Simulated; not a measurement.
# Simulated STM of W(100)-(3x1)-I, hollow site, part 2 of 3

Aim: Tersoff-Hamann images and vacuum spectra of W(100)-(3x1)-I, hollow site.

Plane-wave DFT, PBE-D3(BJ), built-in PAW (the session's first sound run).

So far, work function, upper face (eV): step 2 (relaxation) 3.72.

## 3. Band densities for the images

This step: plane-wave DFT, PBE-D3(BJ), built-in PAW; Tersoff-Hamann images.

In the Tersoff-Hamann model the current follows the density of the states between the Fermi level and the bias, at the tip's place. That density is a faint tail, so the mesh is dense, empty bands are added and converged tightly, and narrow windows give the spectrum.

Input file input.yaml:

```yaml
crystal:
  lattice:
    - [9.48, 0.0, 0.0]
    - [0.0, 3.16, 0.0]
    - [0.0, 0.0, 25.4246861999]
  atoms:
    - { symbol: W, position: [1.7e-09, 0.0, 0.3343207438] }
    - { symbol: W, position: [0.3333333317, 0.0, 0.3343207438] }
    - { symbol: W, position: [0.6666666667, 0.0, 0.3343207438] }
    - { symbol: W, position: [0.1666666667, 0.5, 0.3964650702] }
    - { symbol: W, position: [0.5000000017, 0.5, 0.3964650702] }
    - { symbol: W, position: [0.8333333317, 0.5, 0.3964650702] }
    - { symbol: W, position: [-0.0020468991, 0.0, 0.4579226821] }
    - { symbol: W, position: [0.3353802325, 0.0, 0.4579226821] }
    - { symbol: W, position: [0.6666666667, 0.0, 0.4581149372] }
    - { symbol: W, position: [0.1666666667, 0.5, 0.5182655335] }
    - { symbol: W, position: [0.5004628897, 0.5, 0.5227534879] }
    - { symbol: W, position: [0.8328704436, 0.5, 0.5227534879] }
    - { symbol: W, position: [0.0131061145, 0.0, 0.5803045734] }
    - { symbol: W, position: [0.3202272189, 0.0, 0.5803045734] }
    - { symbol: W, position: [0.6666666667, 0.0, 0.5781082071] }
    - { symbol: I, position: [0.1666666667, 0.5, 0.6585518805] }
kpoints:
  mp_grid: { grid: [8, 20, 1] }
hamiltonian:
  xc: pbe
  dispersion: d3bj
scf:
  occupations: { method: fermi_dirac, width: 0.05 }
  convergence: { dr2_threshold: 1.0e-09 }
  n_extra_bands: 31
efield:
  axis: 3
  dipole_correction: true
  ramp_position: 0.97
  ramp_width: 0.06
output:
  band_densities:
    - { e_range: [-0.2, 0] }
    - { e_range: [-0.7, 0] }
    - { e_range: [-1.5, 0] }
    - { e_range: [0, 0.2] }
    - { e_range: [0, 0.7] }
    - { e_range: [0, 1.5] }
    - { e_range: [-2.0, -1.8] }
    - { e_range: [-1.8, -1.6] }
    - { e_range: [-1.6, -1.4] }
    - { e_range: [-1.4, -1.2] }
    - { e_range: [-1.2, -1.0] }
    - { e_range: [-1.0, -0.8] }
    - { e_range: [-0.8, -0.6] }
    - { e_range: [-0.6, -0.4] }
    - { e_range: [-0.4, -0.2] }
    - { e_range: [0.2, 0.4] }
    - { e_range: [0.4, 0.6] }
    - { e_range: [0.6, 0.8] }
    - { e_range: [0.8, 1.0] }
    - { e_range: [1.0, 1.2] }
    - { e_range: [1.2, 1.4] }
    - { e_range: [1.4, 1.6] }
    - { e_range: [1.6, 1.8] }
    - { e_range: [1.8, 2.0] }
  band_residual_tolerance: 0.0001
  dos: { projected: true, e_range: [-5, 4] }
  write_potential: true
  write_density: true
  volumetric_format: npy
```

On the command line:

```
$ dft run input.yaml --threads 4 --pin off --max-ram 12288MiB --backend cpu --events-out ev --progress --plain --runs-dir out
```

Numbers of over 12 decimals in the logs are rounded to 6 here.

The log of the run:

```text
[...]
Crystal: 16 atoms, lattice volume = 761.642 Å³
Basis set: ecut = 420 eV, 14913 PW (Γ)
Bands: 145, of which v1, the nominal top of the filled ones, is band 114 counted from 1 (113 counted from 0)
Symmetry: 4 space group operations
[...]
k-points: 55 of 160
[...]
SCF iter   1: F=—  HF=-163279.242586 eV  |F-HF|=—  |Δ(HF+E_count)|=         —  Δρ=6.26e-3  dr2=9.84e-1  ethr=1.77e-3  p=0.086 e·Å  D=2.04e-2 V/Å  ΔV_dip=-0.52 eV  dr2_dipole=9.17e-2  V_vac-E_F(+/−)=3.79/4.31 eV  ⟨swp⟩=9.6  Hψ=37649  notcnv=0  defer=310
[...]
SCF iter  12: F=-163279.150699 eV  HF=-163279.150699 eV  |F-HF|=3.49e-10  |Δ(HF+E_count)|=   1.05e-9  Δρ=1.28e-7  dr2=4.56e-10  ethr=1.00e-12  p=0.085 e·Å  D=2.03e-2 V/Å  ΔV_dip=-0.51 eV  dr2_dipole=6.94e-12  V_vac-E_F(+/−)=3.74/4.25 eV  ⟨swp⟩=19.7  Hψ=32518  notcnv=0
SCF 1 converged in 12 iterations: F = -163279.150699 eV  dr2 = 4.56e-10
[...]
NSCF: frozen V_eff on 19 k-points
efield: sawtooth ramp at fractional position 0.9700 (kept from the solve that this one continues, or follows in the run), width 0.0600; the density the first Hamiltonian is built on has a dipole p = 0.085 e·Å; the dipole correction subtracts the counter field D = 2.03e-2 V/Å, which shifts the + side's vacuum level by -0.51 eV against the − side's; the planar-averaged density in the ramp window peaks in size at 2.7e-6 e/Å³
WARN: The output density's exchange-correlation potential varies sharply where the density is thin. Do not read a vacuum level from v_tot or v_xc, or from such a field of the output density. On a cell that repeats whose density bears no net charge and no dipole along the vacuum's axis use v_es (v_loc + v_h of the components); under efield.dipole_correction with no amplitude use v_es + v_field, which holds any externa [...]
SCF converged after 12 iterations
Free energy (F): -163279.150699 eV
[...]
Internal energy: -163279.013469 eV  (E = F + TS)
E sigma→0 (E₀):  -163279.082084 eV
Entropy (-TS):   -0.137230 eV (-8.577 meV/atom)
Fermi energy:    4.972886 eV
Dipole field:    D = 0.020252 V/Å  (p = 0.085244 e·Å, saw-weighted, corrected)
Work function:   Φ+ = 3.7357 eV   Φ− = 4.2506 eV
[...]
--- Band table (eV; the first three rows and the last of 55) ---
  k-point 0: bands = [... 110 lower, 4.4097, 4.4827, 4.6947, 4.7538, 5.0333, 5.1551, 5.2415, 5.3935, ... 27 higher]
  k-point 1: bands = [... 110 lower, 4.4444, 4.4943, 4.7055, 4.7815, 4.8502, 5.1468, 5.2112, 5.3141, ... 27 higher]
  k-point 2: bands = [... 110 lower, 4.4903, 4.5003, 4.6006, 4.7551, 4.9207, 5.0301, 5.0710, 5.3725, ... 27 higher]
  k-point 54: bands = [... 110 lower, 4.8208, 5.0751, 5.1595, 5.1939, 5.5774, 5.8689, 6.0944, 6.2867, ... 27 higher]
--- Band densities, each state counted as filled ---
  window                                       electrons  max residual (eV)  cut levels
  e_range: [-0.2, 0]                            3.412500             4.3e-6           0
  e_range: [-0.7, 0]                           11.775000             4.3e-6           0
  e_range: [-1.5, 0]                           21.875000             4.3e-6           0
  e_range: [0, 0.2]                             3.025000             2.3e-5           0
  e_range: [0, 0.7]                             9.500000             4.1e-5           0
  e_range: [0, 1.5]                            22.362500             4.1e-5           0
  e_range: [-2, -1.8]                           3.462500             2.2e-6           0
  e_range: [-1.8, -1.6]                         3.325000             2.2e-6           0
  e_range: [-1.6, -1.4]                         3.387500             2.4e-6           0
  e_range: [-1.4, -1.2]                         3.025000             2.3e-6           0
  e_range: [-1.2, -1]                           2.612500             2.2e-6           0
  e_range: [-1, -0.8]                           1.875000             2.2e-6           0
  e_range: [-0.8, -0.6]                         2.337500             2.2e-6           0
  e_range: [-0.6, -0.4]                         3.912500             2.4e-6           0
  e_range: [-0.4, -0.2]                         2.975000             2.4e-6           0
  e_range: [0.2, 0.4]                           2.675000             4.1e-5           0
  e_range: [0.4, 0.6]                           2.462500             3.4e-5           0
  e_range: [0.6, 0.8]                           2.475000             3.2e-5           0
  e_range: [0.8, 1]                             3.700000             3.5e-5           0
  e_range: [1, 1.2]                             2.625000             3.3e-5           0
  e_range: [1.2, 1.4]                           3.225000             3.4e-5           0
  e_range: [1.4, 1.6]                           4.375000             3.5e-5           0
  e_range: [1.6, 1.8]                           3.725000             3.2e-5           0
  e_range: [1.8, 2]                             3.350000             3.4e-5           0
```

The job ended after 5.3 min (4 threads of Intel Xeon Platinum 8259CL at 2.50GHz (Skylake/Cascade Lake), shared host; peak memory 6.5 GiB; 21 min of CPU time).

The column dr2 measures how far the density is from self-consistency, as an energy; F and HF (Harris–Foulkes) agree once it is small.

Numbers from this step:

```
energy at zero smearing        : -163279.0821 eV
work function, upper face      : 3.736 eV
work function, lower face      : 4.251 eV
dipole along the normal        : 0.08524 e·Å
decay constant at -0.2 V       : 1.141 Å⁻¹
decay constant at -0.7 V       : 1.153 Å⁻¹
decay constant at -1.5 V       : 1.186 Å⁻¹
decay constant at +0.2 V       : 1.119 Å⁻¹
decay constant at +0.7 V       : 1.025 Å⁻¹
decay constant at +1.5 V       : 0.9616 Å⁻¹
step between the vacuum levels : -0.5149 eV
```

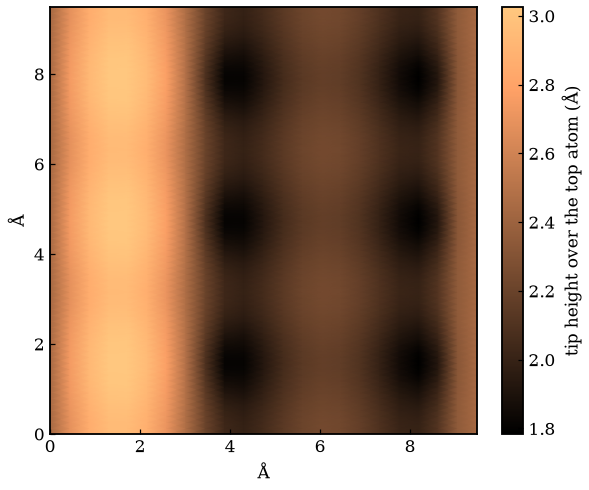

Tip height over the top atom over a1 and a2. Constant current at the density 4.704e-04 e/Å^3, sample bias +1.5 V. The cell is repeated, with its origin at the lower left corner.

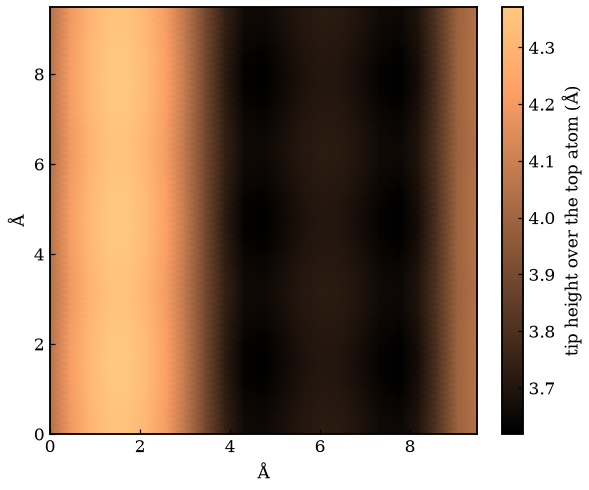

Tip height over the top atom over a1 and a2. Constant current at the density 2.681e-05 e/Å^3, sample bias +1.5 V. The cell is repeated, with its origin at the lower left corner.

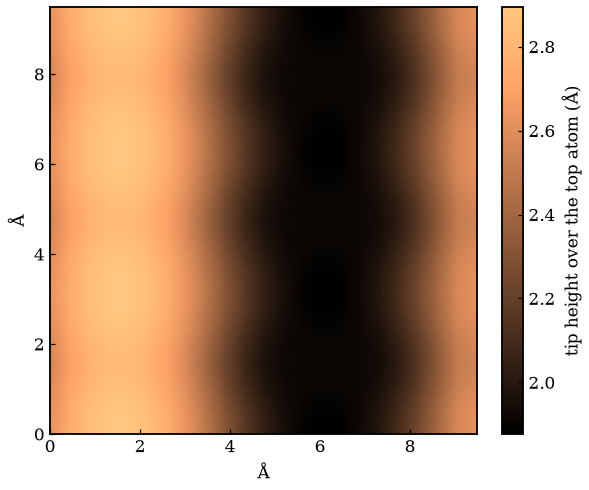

Tip height over the top atom over a1 and a2. Constant current at the density 2.845e-05 e/Å^3, sample bias -0.2 V. The cell is repeated, with its origin at the lower left corner.

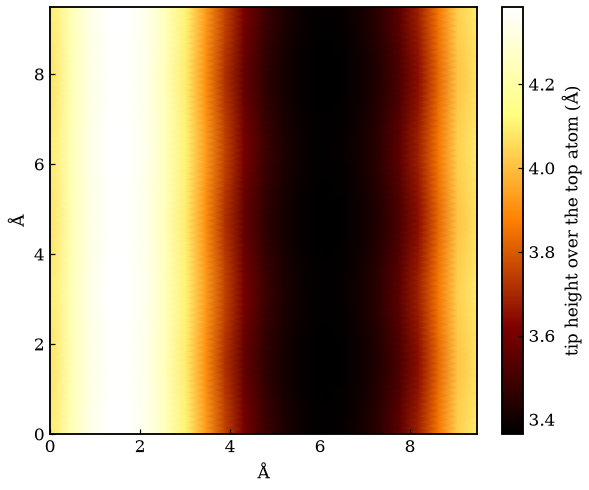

Tip height over the top atom over a1 and a2. Constant current at the density 6.723e-06 e/Å^3, sample bias -1.5 V. The cell is repeated, with its origin at the lower left corner.

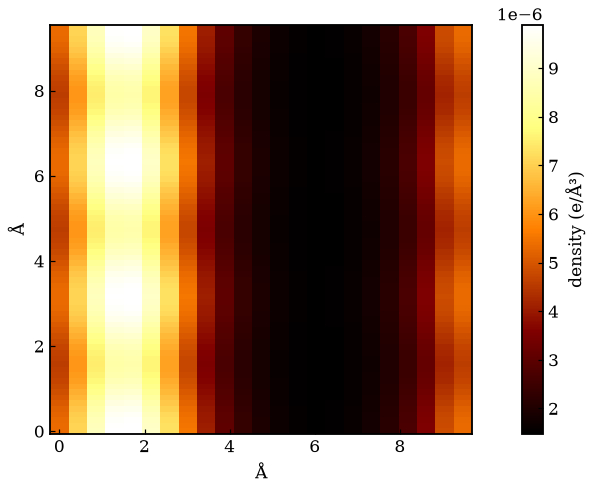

Density over a1 and a2. Constant height 4 Å over the top atom, sample bias -0.7 V. The cell is repeated, with its origin at the lower left corner.

Table of local density of states 4 A over the top atom by energy, zero at the Fermi level; values in e/(Å³ eV):

| energy (eV) | mean over the cell | over I (atom 16) | over W (atom 13) |
| --- | --- | --- | --- |
| -1.90 | 1.7e-6 | 6.9e-6 | 1.6e-6 |
| -1.70 | 2.6e-6 | 1.1e-5 | 2.4e-6 |
| -1.50 | 5.1e-6 | 1.9e-5 | 5.6e-6 |
| -1.30 | 3.4e-6 | 1.2e-5 | 3.7e-6 |
| -1.10 | 3.5e-6 | 1.3e-5 | 3.9e-6 |
| -0.90 | 2.2e-6 | 7.4e-6 | 2.3e-6 |
| -0.70 | 2.6e-6 | 7.0e-6 | 2.6e-6 |
| -0.50 | 9.0e-6 | 1.8e-5 | 1.2e-5 |
| -0.30 | 5.3e-6 | 1.2e-5 | 6.9e-6 |
| -0.10 | 4.7e-6 | 9.1e-6 | 6.2e-6 |
| 0.10 | 4.5e-6 | 1.2e-5 | 5.6e-6 |
| 0.30 | 1.0e-5 | 2.8e-5 | 1.2e-5 |
| 0.50 | 1.6e-5 | 4.4e-5 | 1.9e-5 |
| 0.70 | 2.0e-5 | 4.7e-5 | 2.3e-5 |
| 0.90 | 3.2e-5 | 6.3e-5 | 3.4e-5 |
| 1.10 | 1.8e-5 | 3.4e-5 | 1.8e-5 |
| 1.30 | 2.1e-5 | 4.5e-5 | 2.3e-5 |
| 1.50 | 2.2e-5 | 5.0e-5 | 2.7e-5 |
| 1.70 | 2.6e-5 | 6.0e-5 | 3.3e-5 |
| 1.90 | 2.9e-5 | 5.5e-5 | 4.0e-5 |

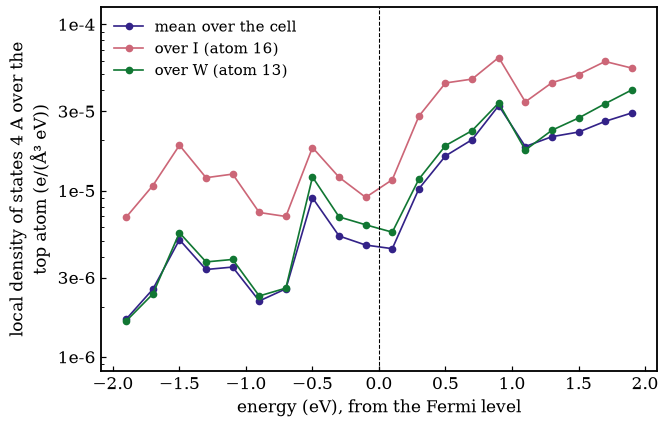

Local density of states 4 A over the top atom, plotted against energy.

States from 0 to 0.2 eV. Table of planar mean of the window's density by height over the top atom:

| height over the top atom (Å) | planar mean of the window's density (e/Å³) |
| --- | --- |
| 1.50 | 2.3e-4 |
| 1.75 | 1.3e-4 |
| 2.00 | 7.7e-5 |
| 2.25 | 4.4e-5 |
| 2.50 | 2.5e-5 |
| 2.75 | 1.5e-5 |
| 3.00 | 8.4e-6 |
| 3.25 | 4.8e-6 |
| 3.50 | 2.7e-6 |
| 3.75 | 1.6e-6 |
| 4.00 | 8.9e-7 |
| 4.25 | 5.1e-7 |
| 4.50 | 2.9e-7 |
| 4.75 | 1.7e-7 |
| 5.00 | 9.6e-8 |
| 5.25 | 5.5e-8 |
| 5.50 | 3.2e-8 |
| 5.75 | 1.8e-8 |
| 6.00 | 1.1e-8 |
| 6.25 | 6.4e-9 |
| 6.50 | 3.9e-9 |
| 6.75 | 2.4e-9 |
| 7.00 | 1.6e-9 |

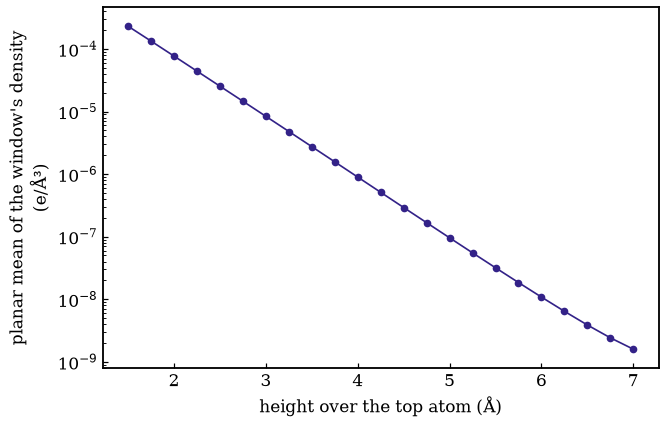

Planar mean of the window's density against height over the top atom.

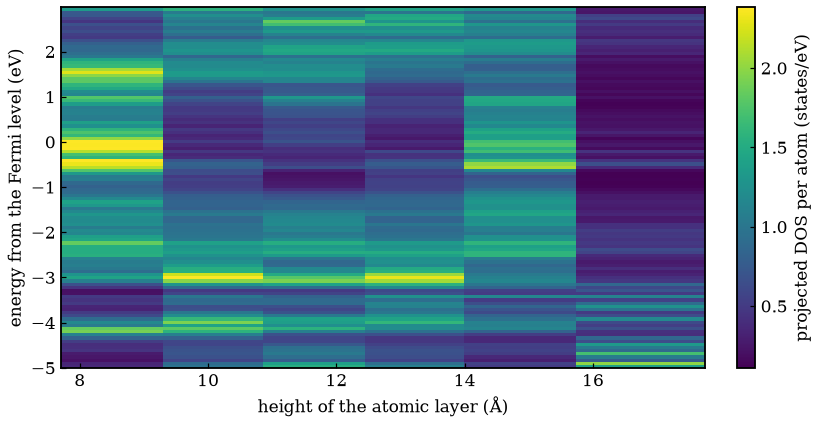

Projected DOS per atom over height of the atomic layer and energy from the Fermi level. Layers: W3 W3 W3 W3 W3 I from below.

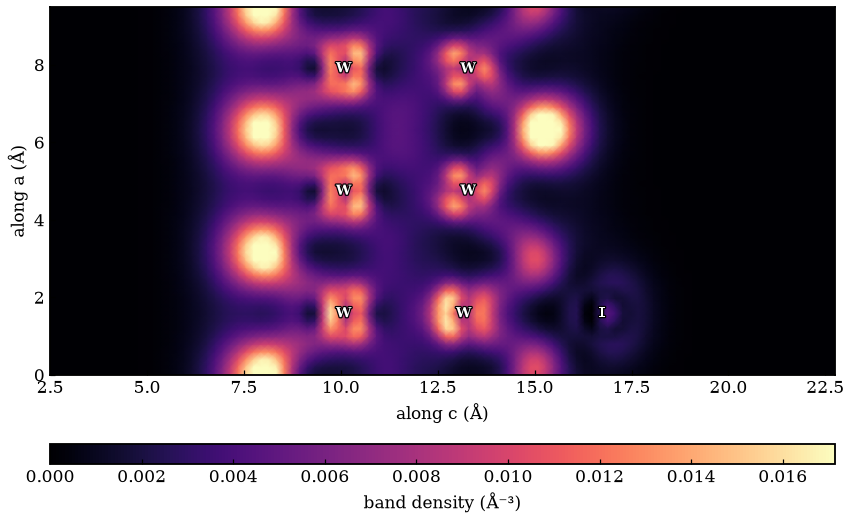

Band density in the ca plane at fractional y = 0.500, with atoms of W and I within 0.2 Å of it. The far vacuum is left out of the map.

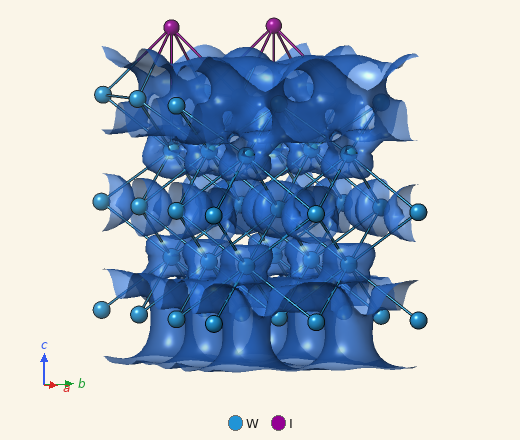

Surface of band density = 0.0093 Å⁻³, which holds about 70 % of the integral of its size. 1×2×1 cells are drawn.

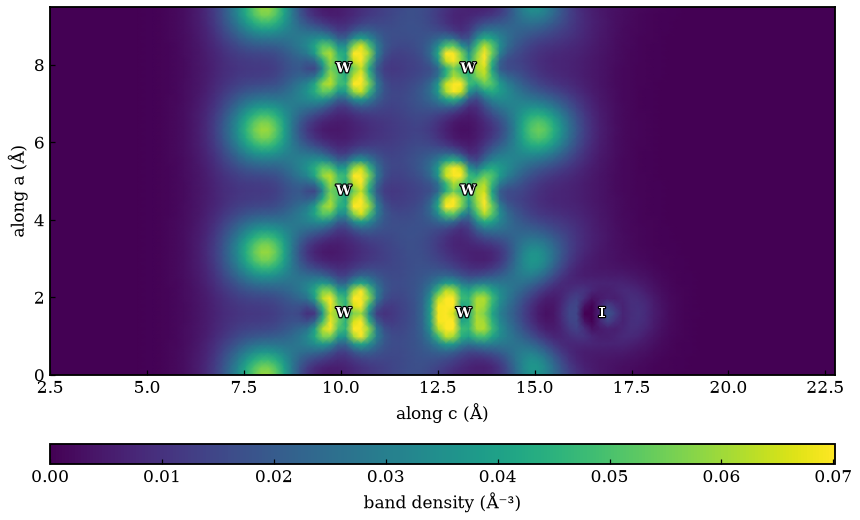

Band density in the ca plane at fractional y = 0.500, with atoms of W and I within 0.2 Å of it. The far vacuum is left out of the map.

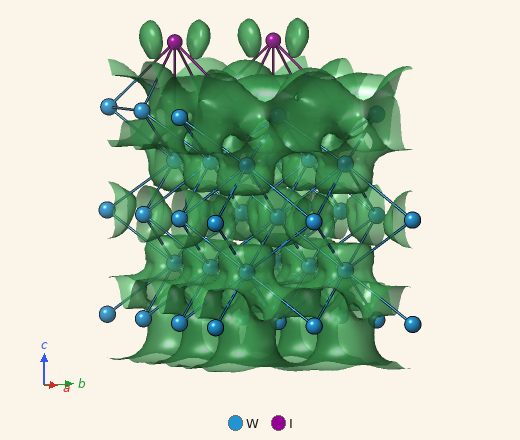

Surface of band density = 0.032 Å⁻³, which holds about 70 % of the integral of its size. 1×2×1 cells are drawn.

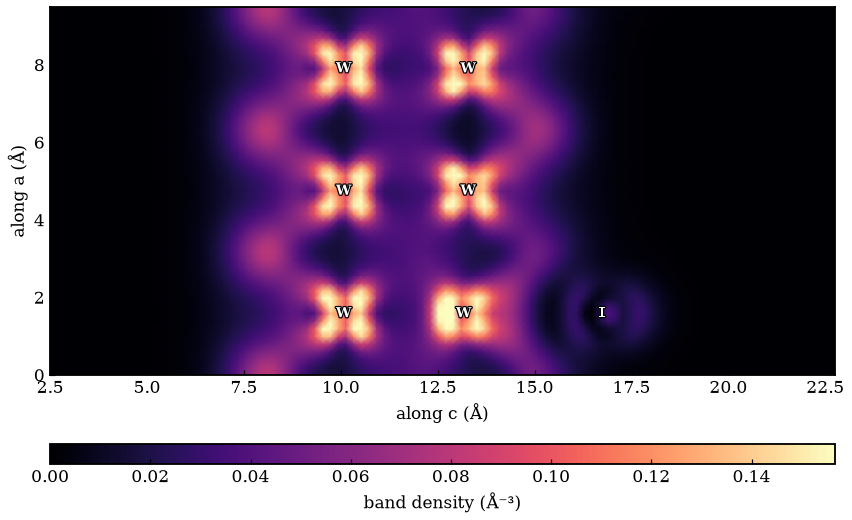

Band density in the ca plane at fractional y = 0.500, with atoms of W and I within 0.2 Å of it. The far vacuum is left out of the map.

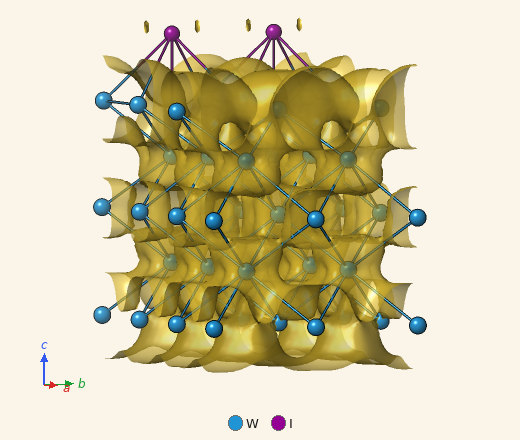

Surface of band density = 0.058 Å⁻³, which holds about 70 % of the integral of its size. 1×2×1 cells are drawn.

By hand: a state at energy E under a flat barrier decays with κ = 0.512 √(barrier in eV) Å⁻¹. For the window at +0.2 V the mean barrier is 3.74 − (+0.10) = 3.64 eV, so κ = 0.98 Å⁻¹ for states at the zone centre; the fit gives 1.12 Å⁻¹. It is larger, as for states with momentum along the surface, which decay faster.

Over the biases and setpoints the corrugation runs from 0.76 to 1.3 Å.

(Continued in part 3 of 3.)

[Logs are printed without paths, hosts, clocks, repeated set-up lines and the standing remarks that a program may print on its own settings, such as how far it seeks lower states.]

[Hosts, paths, dates, database ids (printed as entryN), source tags and the programs' standing remarks are cut or masked in the printed files.]
